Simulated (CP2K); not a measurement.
**PM6 run of C2H5ClOSSi (SMILES CSC1O[SiH]1Cl)**

Aim: the vertical electron affinity of C2H5ClOSSi at PM6, from 2 runs. 

Program for the calculation: CP2K 2026.2.

3 further runs of the same task are left out: 3 set aside as unsound or not needed.

## 1. Starting point

C2H5ClOSSi has 11 atoms, charge 0, and is taken as a singlet. As SMILES, `CSC1O[SiH]1Cl`. The shape comes from a force field and isn't a relaxed structure. This is one conformer, not always the lowest.

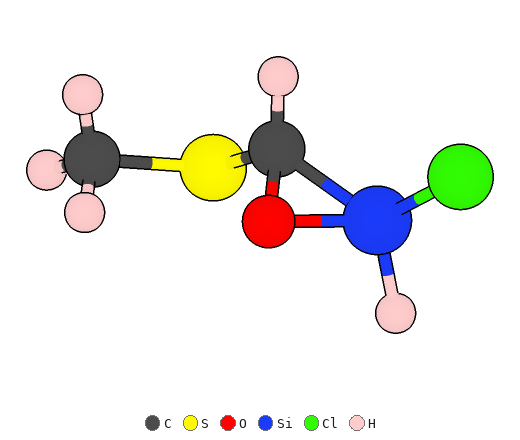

The structure, seen from a chosen angle (carbon dark grey, sulfur yellow, oxygen red, silicon blue, chlorine green, hydrogen pink).

## 2. Energy and gradient at PM6

File mol.inp:

```
&FORCE_EVAL
  METHOD Quickstep
  &DFT
    &QS
      METHOD PM6
      EPS_DEFAULT 1.0E-10
      &SE
        &COULOMB
          CUTOFF [angstrom] 50
          RC_RANGE [angstrom] 0
        &END COULOMB
        &EXCHANGE
          CUTOFF [angstrom] 50
          RC_RANGE [angstrom] 0
        &END EXCHANGE
      &END SE
    &END QS
    &POISSON
      PERIODIC NONE
      POISSON_SOLVER ANALYTIC
    &END POISSON
    &SCF
      SCF_GUESS ATOMIC
      EPS_SCF 1.0E-06
      MAX_SCF 40
      &OT
        MINIMIZER DIIS
        PRECONDITIONER FULL_SINGLE_INVERSE
      &END OT
      &OUTER_SCF
        EPS_SCF 1.0E-06
        MAX_SCF 10
      &END OUTER_SCF
    &END SCF
    ! extra output
    &PRINT
      &MOMENTS
        PERIODIC F
        REFERENCE COM
        MAX_MOMENT 1
      &END MOMENTS
      &MO_CUBES
        NLUMO 5
        NHOMO -1
        WRITE_CUBE F
      &END MO_CUBES
      &HIRSHFELD OFF
      &END HIRSHFELD
    &END PRINT
  &END DFT
  ! atoms, cell and kinds
  &SUBSYS
    ! box in angstrom
    &CELL
      ABC 11.7 13.8 11.1
      PERIODIC NONE
    &END CELL
    &COORD
      SCALED T
      C    0.60334615   0.35297464   0.47257658
      S    0.45219231   0.39342391   0.44978378
      C    0.44397009   0.49470652   0.54022523
      O    0.51518376   0.57756159   0.50096396
      Si   0.37161111   0.60263406   0.48471171
      Cl   0.34200427   0.70949638   0.61078378
      H    0.61776496   0.29050362   0.41996396
      H    0.61861111   0.34244565   0.56611712
      H    0.65799573   0.41409058   0.44454054
      H    0.44184188   0.48146739   0.63951351
      H    0.35461111   0.63238043   0.36048649
    &END COORD
  &END SUBSYS
  &PRINT
    &FORCES ON
    &END FORCES
  &END PRINT
&END FORCE_EVAL

&GLOBAL
  PROJECT_NAME mol
  RUN_TYPE ENERGY_FORCE
  PRINT_LEVEL MEDIUM
&END GLOBAL
```

Run with:

```bash
$ OMP_NUM_THREADS=1 cp2k.psmp -i mol.inp > mol.out 2>&1
```

The program printed:

```text
CP2K| version string:                                       CP2K version 2026.2
[...]
 GLOBAL| Method name                                                        CP2K
[...]
 GLOBAL| Run type                                                   ENERGY_FORCE
[...]
                             - Atoms:                                         11
[...]
                             - Spherical basis functions:                     44
[...]
 Number of electrons:                                                         36
[...]
     1 OT DIIS     0.80E-01    0.0     0.19493270       -34.8882024784 -3.49E+01
[...]
    18 OT DIIS     0.80E-01    0.0     0.00000081       -40.6659269507 -1.67E-10
  *** SCF run converged in    18 steps ***
  Core-core repulsion energy [eV]:                           2640.61144037613212
  Core Hamiltonian energy [eV]:                             -1771.82749753298413
  Two-electron integral energy [eV]:                        -3950.72018196462886
  Electronic energy [eV]:                                   -3747.18758851529856
  Total energy [eV]:                                        -1106.57614813916666
  Atomic reference energy [eV]:                              1104.38305421457471
  Heat of formation [kcal/mol]:                               -50.57395135486119
[...]
 SE_DIPOLE| Moment [Debye]          2.05312991       0.22419882      -0.01639947
 SE_DIPOLE| Derivative [a.u.]       0.00000000       0.00000000       0.00000000
 *** WARNING in qs_scf_post_se.F:140 :: Printing of MO cube files not ***
 *** implemented for Semi-Empirical method.                           ***
 ENERGY| Total FORCE_EVAL ( QS ) energy [hartree]            -40.665926950829203
 FORCES| Atomic forces [hartree/bohr]
 FORCES|   Atom     x               y               z               |f|
 FORCES|      1 -2.26338621E-02  2.94380617E-02 -4.92466324E-03   3.74585571E-02
 FORCES|      2  2.22964002E-02 -2.38719956E-02 -1.07209101E-02   3.43793477E-02
 FORCES|      3 -2.68457647E-02 -6.95775647E-03  2.33418635E-02   3.62484213E-02
 FORCES|      4 -9.22866336E-03  3.69570044E-03 -1.09164737E-03   1.00009061E-02
 FORCES|      5  3.15126303E-02  3.98525084E-02  9.71538302E-04   5.08154719E-02
 FORCES|      6 -7.01519468E-03 -1.34656108E-02 -1.24948466E-02   1.96635913E-02
 FORCES|      7  3.44747277E-03 -1.38929482E-02 -8.56573976E-03   1.66814560E-02
 FORCES|      8  2.64779378E-03 -6.82278816E-03  1.36115067E-02   1.54542668E-02
 FORCES|      9  1.27596267E-03 -3.55765026E-03 -2.51917027E-03   4.54215532E-03
 FORCES|     10  1.34949929E-02  9.85575389E-04 -3.22253124E-03   1.39093817E-02
 FORCES|     11 -8.95176784E-03 -5.40309647E-03  5.61460014E-03   1.18680805E-02
 FORCES| Sum    -1.24900090E-16  1.55431223E-15 -3.60822483E-16
 FORCES| Total atomic force                                       1.60052473E-15
[...]
```

Wall time 1.1 s (1 thread of Arm Neoverse N1, shared host); peak memory 0.14 GiB.

## 3. The doublet anion, same level

File run.inp:

```
&GLOBAL
    PROJECT run
    RUN_TYPE ENERGY_FORCE
    PRINT_LEVEL MEDIUM
&END GLOBAL
&FORCE_EVAL
    METHOD QUICKSTEP
    &DFT
        CHARGE -1
        MULTIPLICITY 2
        UNRESTRICTED_KOHN_SHAM T
        &QS
            METHOD PM6
            EPS_DEFAULT 1.0E-10
            &SE
                &COULOMB
                    CUTOFF [angstrom] 50
                    RC_RANGE [angstrom] 0
                &END COULOMB
                &EXCHANGE
                    CUTOFF [angstrom] 50
                    RC_RANGE [angstrom] 0
                &END EXCHANGE
            &END SE
        &END QS
        &POISSON
            PERIODIC NONE
            POISSON_SOLVER ANALYTIC
        &END POISSON
        &SCF
            SCF_GUESS ATOMIC
            EPS_SCF 1.0E-06
            MAX_SCF 100
            &DIAGONALIZATION
                ALGORITHM STANDARD
            &END DIAGONALIZATION
            &MIXING
                METHOD DIRECT_P_MIXING
                ALPHA 0.4
            &END MIXING
        &END SCF
        &PRINT
            &MOMENTS
                PERIODIC F
                REFERENCE COM
                MAX_MOMENT 1
            &END MOMENTS
            &MO ON
                ENERGIES T
                OCCUPATION_NUMBERS T
                NDIGITS 6
                &EACH
                    QS_SCF 0
                &END EACH
                ADD_LAST NUMERIC
            &END MO
            &HIRSHFELD OFF
            &END HIRSHFELD
        &END PRINT
    &END DFT
    &SUBSYS
        &CELL
            ABC [angstrom] 11.7 13.8 11.1
            PERIODIC NONE
        &END CELL
        &COORD
            SCALED T
            C    0.60334615   0.35297464   0.47257658
            S    0.45219231   0.39342391   0.44978378
            C    0.44397009   0.49470652   0.54022523
            O    0.51518376   0.57756159   0.50096396
            Si   0.37161111   0.60263406   0.48471171
            Cl   0.34200427   0.70949638   0.61078378
            H    0.61776496   0.29050362   0.41996396
            H    0.61861111   0.34244565   0.56611712
            H    0.65799573   0.41409058   0.44454054
            H    0.44184188   0.48146739   0.63951351
            H    0.35461111   0.63238043   0.36048649
        &END COORD
    &END SUBSYS
    &PRINT
        &FORCES ON
        &END FORCES
    &END PRINT
&END FORCE_EVAL
```

Run with:

```bash
$ OMP_NUM_THREADS=1 cp2k.psmp run.inp > run.out
```

The program printed:

```text
CP2K| version string:                                       CP2K version 2026.2
[...]
 GLOBAL| Method name                                                        CP2K
[...]
 GLOBAL| Run type                                                   ENERGY_FORCE
[...]
                             - Atoms:                                         11
[...]
                             - Spherical basis functions:                     44
[...]
 Number of electrons:                                                         19
[...]
     1 P_Mix/Diag. 0.40E+00    0.0     0.43978671       -33.3841776667 -3.34E+01
[...]
    25 DIIS/Diag.  0.12E-06    0.0     0.00000091       -40.7256067908 -1.42E-12
  *** SCF run converged in    25 steps ***
  Core-core repulsion energy [eV]:                           2640.61144037613212
  Core Hamiltonian energy [eV]:                             -1800.57220255780248
  Two-electron integral energy [eV]:                        -3896.47871398588586
  Electronic energy [eV]:                                   -3748.81155955074564
  Total energy [eV]:                                        -1108.20011917461329
  Atomic reference energy [eV]:                              1104.38305421457471
  Heat of formation [kcal/mol]:                               -88.02361606252853
[...]
 SE_DIPOLE| Moment [Debye]         -1.79463265       2.32697196      -0.40281139
 SE_DIPOLE| Derivative [a.u.]       0.00000000       0.00000000       0.00000000
 ENERGY| Total FORCE_EVAL ( QS ) energy [hartree]            -40.725606790763848
 FORCES| Atomic forces [hartree/bohr]
 FORCES|   Atom     x               y               z               |f|
 FORCES|      1 -1.69404176E-02  2.35492715E-02 -5.76572791E-03   2.95768416E-02
 FORCES|      2  2.25985993E-02 -2.13415456E-02 -8.59210850E-03   3.22487610E-02
 FORCES|      3 -3.45517761E-03 -1.00473452E-02  2.17022764E-02   2.41635303E-02
 FORCES|      4  1.76807894E-02 -1.25746515E-02  7.48571089E-03   2.29514278E-02
 FORCES|      5 -3.43128399E-02  3.54267733E-02 -9.45073473E-03   5.02169656E-02
 FORCES|      6 -2.72042135E-03  5.14286094E-03  7.17209822E-04   5.86209014E-03
 FORCES|      7  3.21451851E-03 -1.20775620E-02 -7.45392486E-03   1.45520318E-02
 FORCES|      8  1.65115182E-03 -5.69941494E-03  1.21637842E-02   1.35339307E-02
 FORCES|      9 -8.83170877E-04 -3.58840433E-03 -1.89842666E-03   4.15459507E-03
 FORCES|     10  1.20733495E-02  2.07917128E-03 -6.34351301E-03   1.37959733E-02
 FORCES|     11  1.09361890E-03 -8.69153540E-04 -2.56454562E-03   2.92032951E-03
 FORCES| Sum     3.88578059E-16  1.83186799E-15 -2.77555756E-16
 FORCES| Total atomic force                                       1.89308490E-15
[...]
```

It took 0.54 s on 1 thread of Arm Neoverse N1, shared host; peak memory 0.14 GiB.

## 4. Outcome

At PM6:

| quantity | value |
| --- | --- |
| singlet C2H5ClOSSi: total energy | -40.66593 Eh |
| singlet C2H5ClOSSi: dipole moment | 2.07 D |
| singlet C2H5ClOSSi: heat of formation at this unrelaxed shape | -50.6 kcal/mol |
| singlet C2H5ClOSSi: largest force on an atom | 2.613 eV/Å |
| doublet anion: total energy | -40.72561 Eh |
| doublet anion: HOMO energy (highest over α and β) | -1.93 eV |
| doublet anion: heat of formation at this unrelaxed shape | -88.0 kcal/mol |
| doublet anion: largest force on an atom | 2.582 eV/Å |
| vertical electron affinity (to the doublet anion) | 1.624 eV |

**Reading.** At fixed nuclei the extra electron is bound by 1.62 eV (157 kJ/mol). The largest force (singlet C2H5ClOSSi) is 2.61 eV/Å: the shape isn't a stationary point for this species at this level. A minimal valence basis can't be trusted even for the sign of an electron affinity.
